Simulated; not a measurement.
# CH4F2Si: energies of removing a hydrogen

Wanted for CH4F2Si: energies of removing a hydrogen. SMILES: FC(F)[SiH3].

Computed with the Python package of the program. Level of theory: r2SCAN+D4/pcseg-2.

### 1 Starting point

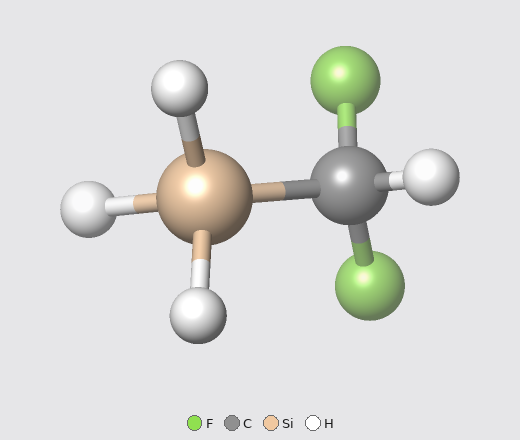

The starting structure, viewed from a chosen angle; fluorine green, carbon grey, silicon light orange, hydrogen white.

No structure file is read: the coordinates are typed or built in the script.

### 2 The code

File run_bde.py:

```python
import dft as az

SETTINGS = {
    "basis": "pcseg-2",
    "functional": "r2scan",
    "vdw": "d4",
}


def single_point(molecule, charge=0, unpaired=0):
    calc = (
        molecule.calculation()
        .basis(gaussian=SETTINGS["basis"])
        .functional(SETTINGS["functional"], dispersion=SETTINGS["vdw"])
    )
    if charge:
        calc = calc.charge(charge)
    if unpaired:
        calc = calc.spin("collinear", total=unpaired)
    report = calc.run().report
    if report["published_state_doubts"]:
        print("  doubts:", report["published_state_doubts"])
    return report["free_energy_ev"]

GEOMETRY = """
F     0.96760   -0.83410    1.47790
C     0.87220   -0.00350    0.35640
F     1.70300   -0.55850   -0.55150
Si   -0.74950    0.06330   -0.33290
H     1.26590    0.97740    0.61040
H    -1.78690    0.66810    0.63640
H    -1.32450   -1.28960   -0.69420
H    -0.85580    0.91980   -1.55850
"""

def without(molecule, index):
    rest = az.Crystal.molecule()
    for i, site in enumerate(molecule.cartesian_sites):
        if i != index:
            rest = rest.atom(site.symbol, site.position_ang)
    return rest


def main() -> None:
    system = az.Crystal.molecule()
    for line in GEOMETRY.strip().splitlines():
        symbol, *xyz = line.split()
        system = system.atom(symbol, [float(v) for v in xyz])

    whole = single_point(system, 0)
    hydrogen = single_point(az.Crystal.molecule().atom("H", (0, 0, 0)), 0, 1)
    print(f"E(molecule) = {whole:.5f} eV, E(H) = {hydrogen:.5f} eV")
    for index in [4, 7]:
        radical = single_point(without(system, index), 0, 1)
        print(f"H{index}: homolysis {23.060548 * (radical + hydrogen - whole):.1f} kcal/mol")
        anion = single_point(without(system, index), -1)
        print(f"H{index}: loss of a proton {23.060548 * (anion - whole):.1f} kcal/mol")


if __name__ == "__main__":
    main()
```

### 3 The calls as engine input

The engine receives this input (first run):

```yaml
crystal:
  periodic: [false, false, false]
  atoms:
    - { symbol: F, position_ang: [0.9676, -0.8341, 1.4779] }
    - { symbol: C, position_ang: [0.8722, -0.0035, 0.3564] }
    - { symbol: F, position_ang: [1.703, -0.5585, -0.5515] }
    - { symbol: Si, position_ang: [-0.7495, 0.0633, -0.3329] }
    - { symbol: H, position_ang: [1.2659, 0.9774, 0.6104] }
    - { symbol: H, position_ang: [-1.7869, 0.6681, 0.6364] }
    - { symbol: H, position_ang: [-1.3245, -1.2896, -0.6942] }
    - { symbol: H, position_ang: [-0.8558, 0.9198, -1.5585] }
basis:
  gaussian:
    orbitals: pcseg-2
hamiltonian:
  xc: r2scan
  dispersion: d4
```

### 4 The run

Launch:

```
$ python run_bde.py
```

Log:

```text
E(molecule) = -14412.11888 eV, E(H) = -13.60816 eV
H4: homolysis 97.3 kcal/mol
H4: loss of a proton 394.0 kcal/mol
H7: homolysis 91.8 kcal/mol
H7: loss of a proton 378.9 kcal/mol
```

Wall time 75 s (1 thread of Arm Neoverse N1, shared host); peak memory 0.31 GiB.

### 5 Inputs of later runs

The engine's inputs for some of the other runs:

Run 2, against run 1:

```diff
@@ -4,8 +4 @@
-    - { symbol: F, position_ang: [0.9676, -0.8341, 1.4779] }
-    - { symbol: C, position_ang: [0.8722, -0.0035, 0.3564] }
-    - { symbol: F, position_ang: [1.703, -0.5585, -0.5515] }
-    - { symbol: Si, position_ang: [-0.7495, 0.0633, -0.3329] }
-    - { symbol: H, position_ang: [1.2659, 0.9774, 0.6104] }
-    - { symbol: H, position_ang: [-1.7869, 0.6681, 0.6364] }
-    - { symbol: H, position_ang: [-1.3245, -1.2896, -0.6942] }
-    - { symbol: H, position_ang: [-0.8558, 0.9198, -1.5585] }
+    - { symbol: H, position_ang: [0.0, 0.0, 0.0] }
@@ -17,0 +11,3 @@
+magnetization:
+  spin_polarized: true
+  initial_magnetization: 1.0
```

Run 4, against run 1:

```diff
@@ -8 +7,0 @@
-    - { symbol: H, position_ang: [1.2659, 0.9774, 0.6104] }
@@ -17,0 +17 @@
+total_charge: -1.0
```

Run 5, against run 1:

```diff
@@ -11 +10,0 @@
-    - { symbol: H, position_ang: [-0.8558, 0.9198, -1.5585] }
@@ -17,0 +17,3 @@
+magnetization:
+  spin_polarized: true
+  initial_magnetization: 1.0
```

### 6 What the script built

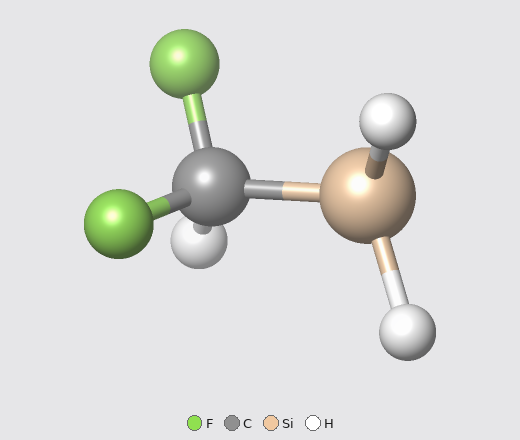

The system of run 6 as the script built it (7 atoms; fluorine green, carbon grey, silicon light orange, hydrogen white).

### 7 What each run gave

From the records of these 6 runs:

```csv
run,system,unpaired or total moment,energy (eV),<S²>,SCF cycles,CPU time (s)
1,CH4F2Si,not set,-14412.1189,0.00,17,12
2,H,1,-13.6082,0.75,8,0.5
3,CH3F2Si,1,-14394.2910,0.76,18,20
4,"CH3F2Si, charge -1",not set,-14395.0314,0.00,17,10
5,CH3F2Si,1,-14394.5286,0.75,18,20
6,"CH3F2Si, charge -1",not set,-14395.6895,0.00,19,12
```

Totals carry meaning only in balanced differences at one level of theory.

### 8 Summary of results

| quantity | value |
| --- | --- |
| weakest bond to hydrogen among those tried (homolysis) | H7 (counted from 0), 91.8 kcal/mol |
| easiest loss of a proton among those tried | H7, 378.9 kcal/mol |
| runs compared | 6 |

What this shows: Atoms are numbered as in the script, from 0. The fragments aren't relaxed and zero-point energy is left out, so these aren't bond dissociation enthalpies. Losing a bare proton in the gas phase costs far more than homolysis, as charges must be parted. The dearest, run 5, took some 40 times as long as run 2. The geometry is a force-field or estimated start, not a minimum of this method, and the basis set is short of its limit. All parts are taken at fixed geometry, without zero-point energy. Anions want diffuse functions, which this basis lacks.
